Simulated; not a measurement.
**CH₇Ge₃N: density, localisation and related maps**

Input file:

```
crystal:
  periodic: [false, false, false]
  atoms:
    - { symbol: "N", position_ang: [0.2364, 3.2862, -0.7635] }
    - { symbol: C, position_ang: [0.1272, 2.2512, -0.2582] }
    - { symbol: Ge, position_ang: [-0.0513, 0.5569, 0.5681] }
    - { symbol: Ge, position_ang: [1.9174, -0.7384, 0.1559] }
    - { symbol: Ge, position_ang: [-1.9465, -0.5781, -0.3503] }
    - { symbol: H, position_ang: [-0.2437, 0.7399, 2.0951] }
    - { symbol: H, position_ang: [1.7672, -2.1277, 0.8264] }
    - { symbol: H, position_ang: [3.1494, -0.005, 0.7445] }
    - { symbol: H, position_ang: [2.1002, -0.9182, -1.3727] }
    - { symbol: H, position_ang: [-2.0875, -1.9677, 0.3215] }
    - { symbol: H, position_ang: [-1.7442, -0.7587, -1.8763] }
    - { symbol: H, position_ang: [-3.2246, 0.2595, -0.0905] }
basis:
  gaussian:
    orbitals: def2-SVP
hamiltonian:
  xc: pbe0
output:
  orbitals: {}
```

Run with:

```sh
python ch7ge3n.py
```

These are results of SCF PBE0, Gaussian basis, not measurements.

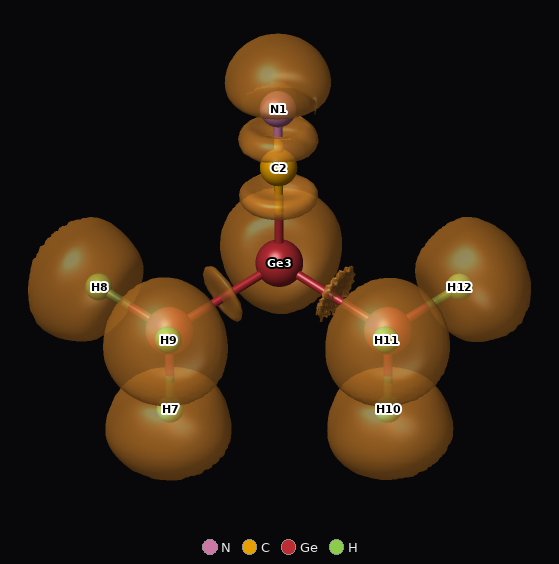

Figure 1. Isosurface of the electron localisation function at 0.8 (orange), seen across its widest extent. Only the valence region is drawn (cores and ρ < 0.01 e/Å³ removed).

Q: What do the ELF domains correspond to?

A: At this value the surface marks out one region between bonded C–N atoms (shared pairs), two regions between bonded Ge–Ge atoms (shared pairs), seven regions around hydrogen nuclei, one lobe of the valence shell of C pointing towards Ge (polar bonds) and one lobe on N, pointing away from the bonds (lone pairs). Along the contacts the grid gives the following. C–N (1.16 Å): the ELF peaks at about 0.85 between the atoms; a multiple bond. C–Ge (1.89 Å): the ELF peaks at about 0.95 in the valence shell of C, 0.7 Å from its nucleus, and is about 0.60 at the midpoint.

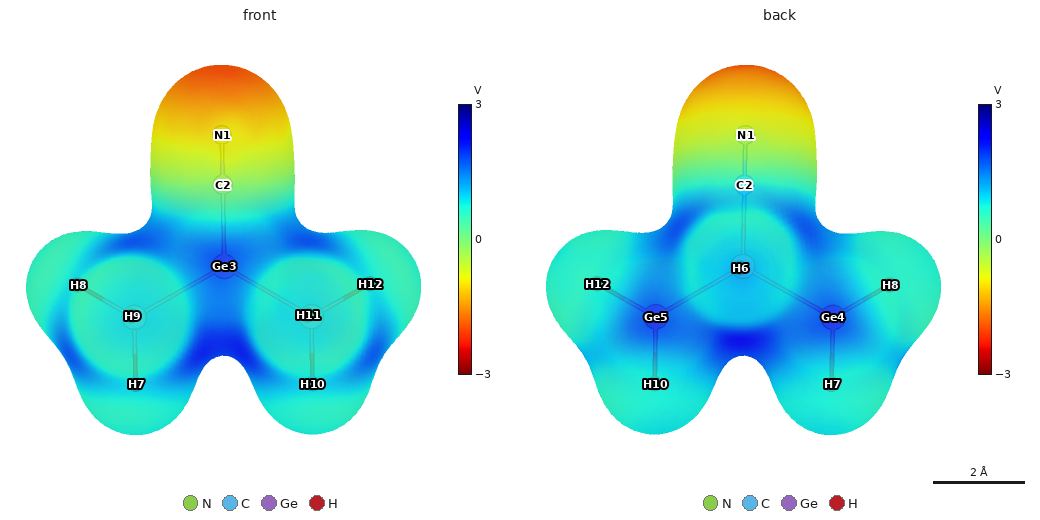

Figure 2. The molecular electrostatic potential painted on the density surface at 0.004 e/bohr³, seen from the front and from behind; red is negative and blue positive.

Q: Where is the surface potential most negative and most positive?

A: The most negative region (about −2.0 V) lies over N1, the most positive (about +2.1 V) over Ge3, Ge4 and Ge5. N1 is a likely acceptor of a hydrogen bond.

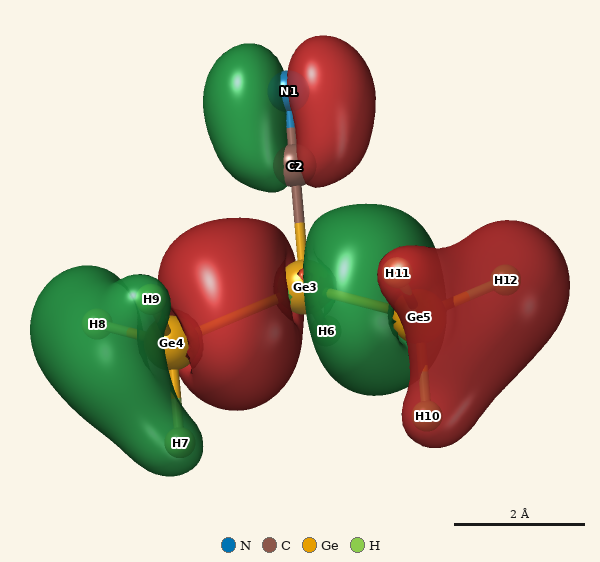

Figure 3. The HOMO at ±0.06 Å⁻³ᐟ² (green and red are the two phases), seen at a tilt.

Q: Where does this orbital lie, and at what energy?

A: Its weight (Hirshfeld) is mainly on Ge3 (about 30 %), Ge4 (about 20 %), Ge5 (about 20 %) and N1 (about 10 %). Its energy is −8.15 eV.

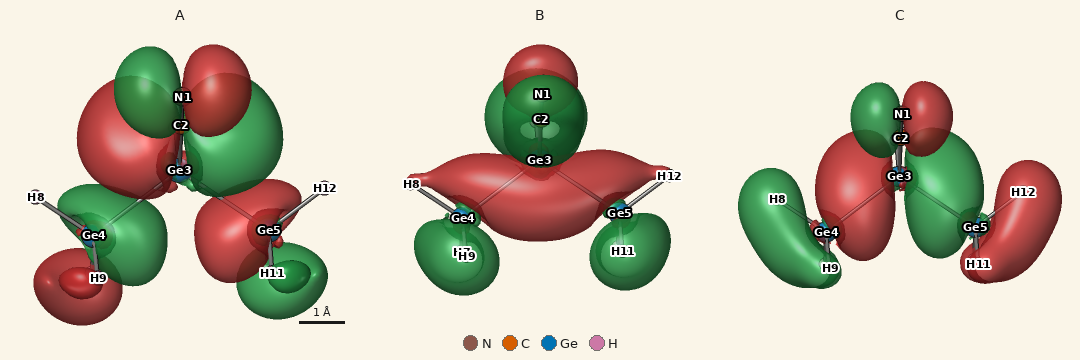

Figure 4. Three frontier orbitals at ±0.06 Å⁻³ᐟ² (green and red are the two phases), in no order.

Q: Order the three orbitals by energy and name them.

A: B is the HOMO−1 (−8.95 eV). It lies mainly on Ge3 (about 25 %), H6 (about 15 %), N1 (about 15 %), Ge4 (about 10 %), Ge5 (about 10 %) and C2 (about 10 %). C is the HOMO (−8.15 eV). By Hirshfeld shares it lies mainly on Ge3 (about 30 %), Ge4 (about 20 %), Ge5 (about 20 %) and N1 (about 10 %). A is the LUMO (−0.50 eV). Its weight (Hirshfeld) is mainly on N1 (about 20 %), Ge3 (about 20 %), C2 (about 20 %), Ge4 (about 10 %) and Ge5 (about 10 %).

Q: What is the HOMO–LUMO gap?

A: 7.65 eV between the orbital energies.

The run behind this (12 atoms in its input) took 12 s of wall time on one thread of Arm Neoverse V1. The host was shared, so the time is rough. The program was a development build.
